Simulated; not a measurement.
**C₆H₁₁N₂+: geometry at several levels**

Aim: geometry at several levels, for C₆H₁₁N₂+, with the cost of each level. Charge +1.

Method: the levels named in each step.

### Step 1. Starting point

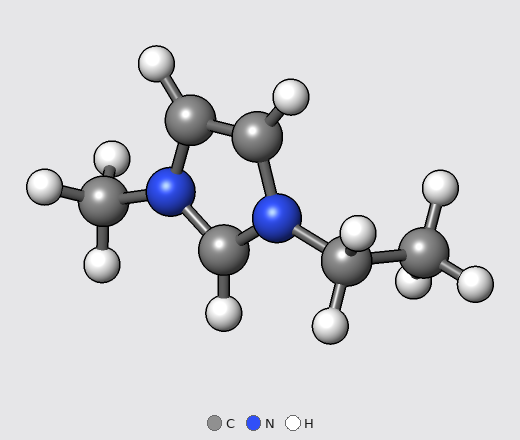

Start, viewed from a chosen angle; carbon grey, nitrogen blue, hydrogen white.

Structure file:

```xyz
19

C    -2.7911    0.8410   -0.0303
C    -1.9282    0.0367    0.9374
N    -0.6146   -0.1981    0.3760
C    -0.2640   -1.2473   -0.4162
C     1.0328   -1.0597   -0.7881
N     1.4516    0.1052   -0.2206
C     2.7650    0.6735   -0.3613
C     0.4379    0.6093    0.4764
H    -2.9087    0.3149   -0.9742
H    -2.3519    1.8164   -0.2242
H    -3.7752    0.9891    0.4034
H    -1.8134    0.5761    1.8795
H    -2.3894   -0.9318    1.1388
H    -0.9404   -2.0430   -0.6537
H     1.6710   -1.6636   -1.4003
H     2.9770    0.8677   -1.4134
H     3.5161   -0.0191    0.0202
H     2.8269    1.6072    0.1929
H     0.4654    1.5218    1.0405
```

### Step 2. A rough first relaxation, PBE-D4/def2-SVP

This run stands in another session on the same molecule. It ended at:

```xyz
19

C    -2.8549    0.8357   -0.0261
C    -1.9507    0.0654    0.9300
N    -0.6100   -0.1918    0.3618
C    -0.2632   -1.2599   -0.4458
C     1.0499   -1.0802   -0.8158
N     1.4786    0.0982   -0.2291
C     2.8211    0.6714   -0.3487
C     0.4576    0.6203    0.4783
H    -3.0139    0.2828   -0.9730
H    -2.4388    1.8345   -0.2653
H    -3.8440    0.9850    0.4493
H    -1.7987    0.6107    1.8822
H    -2.3765   -0.9238    1.1889
H    -0.9685   -2.0615   -0.6894
H     1.7072   -1.6963   -1.4383
H     3.0427    0.8829   -1.4121
H     3.5683   -0.0397    0.0522
H     2.8688    1.6124    0.2271
H     0.4917    1.5504    1.0568
```

### Step 3. Relaxation, HF/STO-3G

Contents of input.yaml:

```yaml
crystal:
  periodic: [false, false, false]
  atoms:
    - { symbol: C, position_ang: [-2.85487836, 0.83569663, -0.0261162] }
    - { symbol: C, position_ang: [-1.95069896, 0.06543419, 0.92996048] }
    - { symbol: "N", position_ang: [-0.61001428, -0.19176905, 0.36181522] }
    - { symbol: C, position_ang: [-0.26320083, -1.25992342, -0.44578847] }
    - { symbol: C, position_ang: [1.04991418, -1.0802245, -0.81578475] }
    - { symbol: "N", position_ang: [1.47859287, 0.09821299, -0.2290685] }
    - { symbol: C, position_ang: [2.82114483, 0.67135899, -0.34874478] }
    - { symbol: C, position_ang: [0.45763587, 0.6202797, 0.47827627] }
    - { symbol: H, position_ang: [-3.01388786, 0.28280318, -0.97298755] }
    - { symbol: H, position_ang: [-2.43880945, 1.83452161, -0.26529615] }
    - { symbol: H, position_ang: [-3.84397852, 0.98501941, 0.44926077] }
    - { symbol: H, position_ang: [-1.79870723, 0.61067473, 1.88224149] }
    - { symbol: H, position_ang: [-2.37652255, -0.92376529, 1.18891966] }
    - { symbol: H, position_ang: [-0.96846109, -2.0614639, -0.68942123] }
    - { symbol: H, position_ang: [1.70723463, -1.69633855, -1.43829295] }
    - { symbol: H, position_ang: [3.04267701, 0.88287868, -1.41210561] }
    - { symbol: H, position_ang: [3.56825259, -0.03972996, 0.05220462] }
    - { symbol: H, position_ang: [2.8688308, 1.61238837, 0.22709938] }
    - { symbol: H, position_ang: [0.49174635, 1.5503662, 1.0567683] }
total_charge: 1
basis:
  gaussian: { orbitals: STO-3G }
hamiltonian:
  xc: hf
relax:
  f_tol: 0.004
  max_steps: 150
```

Launch:

```
> dft run input.yaml --threads 4 --pin off --max-ram 10240MiB --backend cpu --events-out ev --progress --plain --runs-dir out
```

Log (excerpt; [...] marks lines left out):

```text
Warning: RAYON_NUM_THREADS=4 ignored (pool sized by the plan → 4); use --threads N
[...]
Functional definition: HF
[...]
795 factors; integrals over basis functions are off by at most 1.5e-5 eV
[...]
mean field -9202.85927885 eV, -338.1988405756 hartree, gradient 3.4e-5 eV, S^2 0.000000; 0 other end points of the search recorded, 0 dependent functions left out
[...]
reference -9202.85927885 eV, -338.1988405756 hartree; 30, 30 occupied and 21, 21 virtual orbitals, 795 factors
relax step   1: F+E_penalty+E_count = -9202.85927885 eV  Δ(F+E_penalty+E_count) = +0.000e0 eV  max|allowed force component| = 1.822e0 eV/Å  Δτ_max = 0.0000 Å  (32 SCF iters, accepted)
[...]
Atom 11 at    -1.789629     0.748624     1.835870 Å, force    -0.000337     0.000923     0.000889 eV/Å
Atom 12 at    -2.327396    -0.858690     1.304855 Å, force    -0.001212    -0.001763     0.000156 eV/Å
Atom 13 at    -0.998983    -1.953639    -0.783976 Å, force     0.000331    -0.000469    -0.000601 eV/Å
Atom 14 at     1.652108    -1.643328    -1.505218 Å, force    -0.000552     0.000699     0.000039 eV/Å
Atom 15 at     3.109087     0.853183    -1.367543 Å, force     0.000038     0.000281     0.000030 eV/Å
Atom 16 at     3.582235    -0.091678     0.075910 Å, force    -0.000167    -0.000064    -0.000588 eV/Å
Atom 17 at     2.939414     1.565776     0.262730 Å, force    -0.000136    -0.000458     0.000061 eV/Å
Atom 18 at     0.551172     1.530412     1.119361 Å, force     0.000090     0.000356    -0.000264 eV/Å
Dipole moment:     0.365580     0.088777     0.112091 e Å
```

Run time: 18 s. Hardware: 4 threads of Intel Xeon at 2.70GHz, shared host; peak memory 0.13 GiB.

Relaxation path:

| step | energy from step 1 (eV) | largest force component (eV/Å) |
| --- | --- | --- |
| 1 | 0.0000 | 1.8224 |
| 2 | -0.1511 | 0.4719 |
| 3 | -0.1574 | 0.1018 |
| 4 | -0.1578 | 0.0615 |
| 5 | -0.1583 | 0.0589 |
| 6 | -0.1590 | 0.0301 |
| 7 | -0.1592 | 0.0401 |
| 8 | -0.1594 | 0.0285 |
| 9 | -0.1595 | 0.0159 |
| 10 | -0.1595 | 0.0072 |
| 11 | -0.1595 | 0.0037 |
| 12 | -0.1595 | 0.0019 |

Step 1 is the start.

Before: Bond lengths (14 of 19 bonds, heavy atoms first): C1–C2 1.525 Å, C2–N3 1.479 Å, N3–C4 1.383 Å, C4–C5 1.376 Å, C5–N6 1.384 Å, N6–C7 1.465 Å, N3–C8 1.346 Å, N6–C8 1.347 Å, C1–H9 1.108 Å, C1–H10 1.108 Å, C1–H11 1.108 Å, C2–H12 1.108 Å, C2–H13 1.108 Å, C4–H14 1.095 Å. Angles (14 of 33 angles, heavy atoms first): C1–C2–N3 112.6°, C2–N3–C4 125.9°, C2–N3–C8 125.5°, C4–N3–C8 108.5°, N3–C4–C5 107.2°, C4–C5–N6 107.0°, C5–N6–C7 125.6°, C5–N6–C8 108.5°, C7–N6–C8 125.9°, N3–C8–N6 108.8°, C1–C2–H12 111.8°, C1–C2–H13 111.7°, N3–C2–H12 106.9°, N3–C2–H13 106.4°.

After: Bond lengths (14 of 19 bonds, heavy atoms first): C1–C2 1.542 Å, C2–N3 1.502 Å, N3–C4 1.407 Å, C4–C5 1.344 Å, C5–N6 1.407 Å, N6–C7 1.492 Å, N3–C8 1.346 Å, N6–C8 1.348 Å, C1–H9 1.086 Å, C1–H10 1.086 Å, C1–H11 1.086 Å, C2–H12 1.092 Å, C2–H13 1.092 Å, C4–H14 1.082 Å. Angles (14 of 33 angles, heavy atoms first): C1–C2–N3 111.6°, C2–N3–C4 125.9°, C2–N3–C8 126.0°, C4–N3–C8 108.1°, N3–C4–C5 107.6°, C4–C5–N6 107.4°, C5–N6–C7 125.7°, C5–N6–C8 108.1°, C7–N6–C8 126.1°, N3–C8–N6 108.8°, C1–C2–H12 111.4°, C1–C2–H13 111.4°, N3–C2–H12 106.7°, N3–C2–H13 106.7°.

### Step 4. Relaxation, HF/6-31G*

Edit input.yaml of step 3 so:

```diff
@@ -24,3 +24,3 @@
 basis:
-  gaussian: { orbitals: STO-3G }
+  gaussian: { orbitals: "6-31G*" }
 hamiltonian:
```

Launch:

```
> dft run input.yaml --threads 4 --pin off --max-ram 10240MiB --backend cpu --events-out ev --progress --plain --runs-dir out
```

Log:

```text
Warning: RAYON_NUM_THREADS=4 ignored (pool sized by the plan → 4); use --threads N
The last accepted step is kept in <dir> (removed where the run ends without a failure and the disk answers)
Engine: dft, x86_64-unknown-linux-gnu
[... 1 set-up line as earlier in the session ...]
  exchange = exact_x
  correlation = 0
1694 factors; integrals over basis functions are off by at most 4.0e-4 eV
mean field evaluation 1: about -9310.1108 eV, gradient 3.9e1 eV
mean field evaluation 2: about -9310.2823 eV, gradient 3.9e1 eV
mean field evaluation 4: about -9314.5089 eV, gradient 5.1e0 eV
mean field evaluation 8: about -9314.5735 eV, gradient 2.4e-4 eV
mean field -9314.57349361 eV, -342.3042622455 hartree, gradient 1.8e-5 eV, S^2 0.000000; 0 other end points of the search recorded, 0 dependent functions left out
the calculation of the forces begins
reference -9314.57349361 eV, -342.3042622455 hartree; 30, 30 occupied and 112, 112 virtual orbitals, 1694 factors
relax step   1: F+E_penalty+E_count = -9314.57349361 eV  Δ(F+E_penalty+E_count) = +0.000e0 eV  max|allowed force component| = 1.473e0 eV/Å  Δτ_max = 0.0000 Å  (36 SCF iters, accepted)
these checks for a lower state are left out or cut short: starts, cluster_reference, orbital_swaps, neighbouring_geometries, increment
1694 factors; integrals over basis functions are off by at most 3.6e-4 eV
mean field evaluation 16: about -9314.8050 eV, gradient 2.3e-3 eV
mean field -9314.80502768 eV, -342.3127709655 hartree, gradient 2.1e-5 eV, S^2 0.000000; 0 other end points of the search recorded, 0 dependent functions left out
the calculation of the forces begins
reference -9314.80502768 eV, -342.3127709655 hartree; 30, 30 occupied and 112, 112 virtual orbitals, 1694 factors
relax step   2: F+E_penalty+E_count = -9314.80502768 eV  Δ(F+E_penalty+E_count) = -2.315e-1 eV  max|allowed force component| = 5.103e-1 eV/Å  Δτ_max = 0.0398 Å  (34 SCF iters, accepted)
these checks for a lower state are left out or cut short: starts, cluster_reference, orbital_swaps, neighbouring_geometries, increment
1694 factors; integrals over basis functions are off by at most 3.6e-4 eV
mean field -9314.81799965 eV, -342.3132476768 hartree, gradient 2.5e-5 eV, S^2 0.000000; 0 other end points of the search recorded, 0 dependent functions left out
the calculation of the forces begins
reference -9314.81799965 eV, -342.3132476768 hartree; 30, 30 occupied and 112, 112 virtual orbitals, 1694 factors
relax step   3: F+E_penalty+E_count = -9314.81799965 eV  Δ(F+E_penalty+E_count) = -1.297e-2 eV  max|allowed force component| = 6.023e-2 eV/Å  Δτ_max = 0.0177 Å  (35 SCF iters, accepted)
these checks for a lower state are left out or cut short: starts, cluster_reference, orbital_swaps, neighbouring_geometries, increment
1694 factors; integrals over basis functions are off by at most 3.6e-4 eV
mean field evaluation 32: about -9314.8186 eV, gradient 2.6e-5 eV
mean field -9314.81857802 eV, -342.3132689313 hartree, gradient 2.6e-5 eV, S^2 0.000000; 0 other end points of the search recorded, 0 dependent functions left out
the calculation of the forces begins
reference -9314.81857802 eV, -342.3132689313 hartree; 30, 30 occupied and 112, 112 virtual orbitals, 1694 factors
relax step   4: F+E_penalty+E_count = -9314.81857802 eV  Δ(F+E_penalty+E_count) = -5.784e-4 eV  max|allowed force component| = 3.725e-2 eV/Å  Δτ_max = 0.0130 Å  (35 SCF iters, accepted)
these checks for a lower state are left out or cut short: starts, cluster_reference, orbital_swaps, neighbouring_geometries, increment
1694 factors; integrals over basis functions are off by at most 3.6e-4 eV
mean field -9314.81930979 eV, -342.3132958233 hartree, gradient 2.5e-5 eV, S^2 0.000000; 0 other end points of the search recorded, 0 dependent functions left out
the calculation of the forces begins
reference -9314.81930979 eV, -342.3132958233 hartree; 30, 30 occupied and 112, 112 virtual orbitals, 1694 factors
relax step   5: F+E_penalty+E_count = -9314.81930979 eV  Δ(F+E_penalty+E_count) = -7.318e-4 eV  max|allowed force component| = 5.874e-2 eV/Å  Δτ_max = 0.0255 Å  (34 SCF iters, accepted)
these checks for a lower state are left out or cut short: starts, cluster_reference, orbital_swaps, neighbouring_geometries, increment
1694 factors; integrals over basis functions are off by at most 3.6e-4 eV
mean field -9314.82032117 eV, -342.3133329908 hartree, gradient 2.5e-5 eV, S^2 0.000000; 0 other end points of the search recorded, 0 dependent functions left out
the calculation of the forces begins
reference -9314.82032117 eV, -342.3133329908 hartree; 30, 30 occupied and 112, 112 virtual orbitals, 1694 factors
relax step   6: F+E_penalty+E_count = -9314.82032117 eV  Δ(F+E_penalty+E_count) = -1.011e-3 eV  max|allowed force component| = 9.874e-2 eV/Å  Δτ_max = 0.0602 Å  (33 SCF iters, accepted)
these checks for a lower state are left out or cut short: starts, cluster_reference, orbital_swaps, neighbouring_geometries, increment
1694 factors; integrals over basis functions are off by at most 3.6e-4 eV
mean field -9314.82097043 eV, -342.3133568509 hartree, gradient 2.6e-5 eV, S^2 0.000000; 0 other end points of the search recorded, 0 dependent functions left out
the calculation of the forces begins
reference -9314.82097043 eV, -342.3133568509 hartree; 30, 30 occupied and 112, 112 virtual orbitals, 1694 factors
relax step   7: F+E_penalty+E_count = -9314.82097043 eV  Δ(F+E_penalty+E_count) = -6.493e-4 eV  max|allowed force component| = 7.993e-2 eV/Å  Δτ_max = 0.0486 Å  (34 SCF iters, accepted)
these checks for a lower state are left out or cut short: starts, cluster_reference, orbital_swaps, neighbouring_geometries, increment
1694 factors; integrals over basis functions are off by at most 3.6e-4 eV
mean field -9314.82172148 eV, -342.3133844514 hartree, gradient 2.6e-5 eV, S^2 0.000000; 0 other end points of the search recorded, 0 dependent functions left out
the calculation of the forces begins
reference -9314.82172148 eV, -342.3133844514 hartree; 30, 30 occupied and 112, 112 virtual orbitals, 1694 factors
relax step   8: F+E_penalty+E_count = -9314.82172148 eV  Δ(F+E_penalty+E_count) = -7.510e-4 eV  max|allowed force component| = 7.842e-2 eV/Å  Δτ_max = 0.0431 Å  (34 SCF iters, accepted)
these checks for a lower state are left out or cut short: starts, cluster_reference, orbital_swaps, neighbouring_geometries, increment
1694 factors; integrals over basis functions are off by at most 3.6e-4 eV
mean field evaluation 64: about -9314.8223 eV, gradient 4.4e-4 eV
mean field -9314.82225211 eV, -342.3134039517 hartree, gradient 2.6e-5 eV, S^2 0.000000; 0 other end points of the search recorded, 0 dependent functions left out
the calculation of the forces begins
reference -9314.82225211 eV, -342.3134039517 hartree; 30, 30 occupied and 112, 112 virtual orbitals, 1694 factors
relax step   9: F+E_penalty+E_count = -9314.82225211 eV  Δ(F+E_penalty+E_count) = -5.306e-4 eV  max|allowed force component| = 5.826e-2 eV/Å  Δτ_max = 0.0178 Å  (35 SCF iters, accepted)
these checks for a lower state are left out or cut short: starts, cluster_reference, orbital_swaps, neighbouring_geometries, increment
1694 factors; integrals over basis functions are off by at most 3.6e-4 eV
mean field -9314.82255366 eV, -342.3134150337 hartree, gradient 2.6e-5 eV, S^2 0.000000; 0 other end points of the search recorded, 0 dependent functions left out
the calculation of the forces begins
reference -9314.82255366 eV, -342.3134150337 hartree; 30, 30 occupied and 112, 112 virtual orbitals, 1694 factors
relax step  10: F+E_penalty+E_count = -9314.82255366 eV  Δ(F+E_penalty+E_count) = -3.016e-4 eV  max|allowed force component| = 2.538e-2 eV/Å  Δτ_max = 0.0143 Å  (35 SCF iters, accepted)
these checks for a lower state are left out or cut short: starts, cluster_reference, orbital_swaps, neighbouring_geometries, increment
1694 factors; integrals over basis functions are off by at most 3.6e-4 eV
mean field -9314.82267856 eV, -342.3134196235 hartree, gradient 2.6e-5 eV, S^2 0.000000; 0 other end points of the search recorded, 0 dependent functions left out
the calculation of the forces begins
reference -9314.82267856 eV, -342.3134196235 hartree; 30, 30 occupied and 112, 112 virtual orbitals, 1694 factors
relax step  11: F+E_penalty+E_count = -9314.82267856 eV  Δ(F+E_penalty+E_count) = -1.249e-4 eV  max|allowed force component| = 2.255e-2 eV/Å  Δτ_max = 0.0176 Å  (35 SCF iters, accepted)
these checks for a lower state are left out or cut short: starts, cluster_reference, orbital_swaps, neighbouring_geometries, increment
1694 factors; integrals over basis functions are off by at most 3.6e-4 eV
mean field -9314.82270706 eV, -342.3134206708 hartree, gradient 2.6e-5 eV, S^2 0.000000; 0 other end points of the search recorded, 0 dependent functions left out
the calculation of the forces begins
reference -9314.82270706 eV, -342.3134206708 hartree; 30, 30 occupied and 112, 112 virtual orbitals, 1694 factors
relax step  12: F+E_penalty+E_count = -9314.82270706 eV  Δ(F+E_penalty+E_count) = -2.850e-5 eV  max|allowed force component| = 1.836e-2 eV/Å  Δτ_max = 0.0188 Å  (35 SCF iters, accepted)
these checks for a lower state are left out or cut short: starts, cluster_reference, orbital_swaps, neighbouring_geometries, increment
1694 factors; integrals over basis functions are off by at most 3.6e-4 eV
mean field -9314.82273135 eV, -342.3134215636 hartree, gradient 1.9e-5 eV, S^2 0.000000; 0 other end points of the search recorded, 0 dependent functions left out
the calculation of the forces begins
reference -9314.82273135 eV, -342.3134215636 hartree; 30, 30 occupied and 112, 112 virtual orbitals, 1694 factors
relax step  13: F+E_penalty+E_count = -9314.82273135 eV  Δ(F+E_penalty+E_count) = -2.429e-5 eV  max|allowed force component| = 5.574e-3 eV/Å  Δτ_max = 0.0038 Å  (26 SCF iters, accepted)
these checks for a lower state are left out or cut short: starts, cluster_reference, orbital_swaps, neighbouring_geometries, increment
1694 factors; integrals over basis functions are off by at most 3.6e-4 eV
mean field evaluation 96: about -9314.8227 eV, gradient 6.9e-2 eV
mean field -9314.82273541 eV, -342.3134217127 hartree, gradient 8.0e-5 eV, S^2 0.000000; 0 other end points of the search recorded, 0 dependent functions left out
the calculation of the forces begins
reference -9314.82273541 eV, -342.3134217127 hartree; 30, 30 occupied and 112, 112 virtual orbitals, 1694 factors
relax step  14: F+E_penalty+E_count = -9314.82273541 eV  Δ(F+E_penalty+E_count) = -4.058e-6 eV  max|allowed force component| = 1.722e-3 eV/Å  Δτ_max = 0.0011 Å  (23 SCF iters, accepted)
1694 factors; integrals over basis functions are off by at most 3.6e-4 eV
mean field -9314.82273541 eV, -342.3134217127 hartree, gradient 8.0e-5 eV, S^2 0.000000; 1 other end points of the search recorded, 0 dependent functions left out
the calculation of the forces begins
reference -9314.82273541 eV, -342.3134217127 hartree; 30, 30 occupied and 112, 112 virtual orbitals, 1694 factors
Total energy: -9314.82273541 eV, -342.3134217127 hartree
Atom 0 at    -2.903788     0.715885    -0.044507 Å, force    -0.000797     0.000032    -0.000111 eV/Å
Atom 1 at    -1.908037     0.142092     0.954001 Å, force     0.001695    -0.000770    -0.000048 eV/Å
Atom 2 at    -0.589671    -0.114808     0.338507 Å, force    -0.001722     0.000836    -0.000562 eV/Å
Atom 3 at    -0.289181    -1.142212    -0.529237 Å, force     0.001069    -0.000382    -0.000508 eV/Å
Atom 4 at     1.000475    -1.006319    -0.872754 Å, force    -0.001376    -0.000172    -0.000996 eV/Å
Atom 5 at     1.478980     0.105196    -0.213834 Å, force     0.000606     0.000263     0.000531 eV/Å
Atom 6 at     2.848571     0.621807    -0.293548 Å, force    -0.000763    -0.000527    -0.000263 eV/Å
Atom 7 at     0.495596     0.608820     0.499984 Å, force    -0.000163     0.000346    -0.000427 eV/Å
Atom 8 at    -3.079541     0.033982    -0.868089 Å, force     0.000119    -0.000030    -0.000219 eV/Å
Atom 9 at    -2.556655     1.660679    -0.445705 Å, force     0.000068     0.000127    -0.000146 eV/Å
Atom 10 at    -3.849373     0.885411     0.456201 Å, force     0.000426    -0.000061     0.000028 eV/Å
Atom 11 at    -1.740738     0.821424     1.777614 Å, force    -0.000150     0.000151     0.000172 eV/Å
Atom 12 at    -2.250177    -0.796330     1.366239 Å, force    -0.000199    -0.000011     0.000122 eV/Å
Atom 13 at    -1.013457    -1.872707    -0.816182 Å, force    -0.000403     0.000181     0.001157 eV/Å
Atom 14 at     1.618928    -1.593242    -1.516152 Å, force     0.000956     0.000476     0.000750 eV/Å
Atom 15 at     3.074799     0.875789    -1.318152 Å, force     0.000064     0.000145     0.000049 eV/Å
Atom 16 at     3.535521    -0.129698     0.065524 Å, force     0.000045     0.000061    -0.000180 eV/Å
Atom 17 at     2.925312     1.504566     0.321987 Å, force     0.000266    -0.000166     0.000170 eV/Å
Atom 18 at     0.569307     1.476083     1.121043 Å, force     0.000259    -0.000500     0.000480 eV/Å
Dipole moment:     0.352247     0.094314     0.109071 e Å
```

Wall time 59 s (4 threads of Intel Xeon at 2.70GHz, shared host); peak memory 0.43 GiB.

Step by step:

| step | energy from step 1 (eV) | largest force component (eV/Å) |
| --- | --- | --- |
| 1 | 0.0000 | 1.4734 |
| 2 | -0.2315 | 0.5103 |
| 3 | -0.2445 | 0.0602 |
| 4 | -0.2451 | 0.0372 |
| 5 | -0.2458 | 0.0587 |
| 6 | -0.2468 | 0.0987 |
| 7 | -0.2475 | 0.0799 |
| 8 | -0.2482 | 0.0784 |
| 9 | -0.2488 | 0.0583 |
| 10 | -0.2491 | 0.0254 |
| 11 | -0.2492 | 0.0225 |
| 12 | -0.2492 | 0.0184 |
| 13 | -0.2492 | 0.0056 |
| 14 | -0.2492 | 0.0017 |

Step 1 is the start.

Before: Bond lengths (14 of 19 bonds, heavy atoms first): C1–C2 1.525 Å, C2–N3 1.479 Å, N3–C4 1.383 Å, C4–C5 1.376 Å, C5–N6 1.384 Å, N6–C7 1.465 Å, N3–C8 1.346 Å, N6–C8 1.347 Å, C1–H9 1.108 Å, C1–H10 1.108 Å, C1–H11 1.108 Å, C2–H12 1.108 Å, C2–H13 1.108 Å, C4–H14 1.095 Å. Angles (14 of 33 angles, heavy atoms first): C1–C2–N3 112.6°, C2–N3–C4 125.9°, C2–N3–C8 125.5°, C4–N3–C8 108.5°, N3–C4–C5 107.2°, C4–C5–N6 107.0°, C5–N6–C7 125.6°, C5–N6–C8 108.5°, C7–N6–C8 125.9°, N3–C8–N6 108.8°, C1–C2–H12 111.8°, C1–C2–H13 111.7°, N3–C2–H12 106.9°, N3–C2–H13 106.4°.

After: Bond lengths (14 of 19 bonds, heavy atoms first): C1–C2 1.522 Å, C2–N3 1.477 Å, N3–C4 1.378 Å, C4–C5 1.342 Å, C5–N6 1.378 Å, N6–C7 1.466 Å, N3–C8 1.314 Å, N6–C8 1.315 Å, C1–H9 1.084 Å, C1–H10 1.084 Å, C1–H11 1.083 Å, C2–H12 1.081 Å, C2–H13 1.081 Å, C4–H14 1.068 Å. Angles (14 of 33 angles, heavy atoms first): C1–C2–N3 112.1°, C2–N3–C4 125.9°, C2–N3–C8 126.1°, C4–N3–C8 107.9°, N3–C4–C5 107.2°, C4–C5–N6 107.0°, C5–N6–C7 125.6°, C5–N6–C8 108.0°, C7–N6–C8 126.4°, N3–C8–N6 109.9°, C1–C2–H12 111.4°, C1–C2–H13 111.7°, N3–C2–H12 106.8°, N3–C2–H13 106.9°.

[end of part 1 of 3]
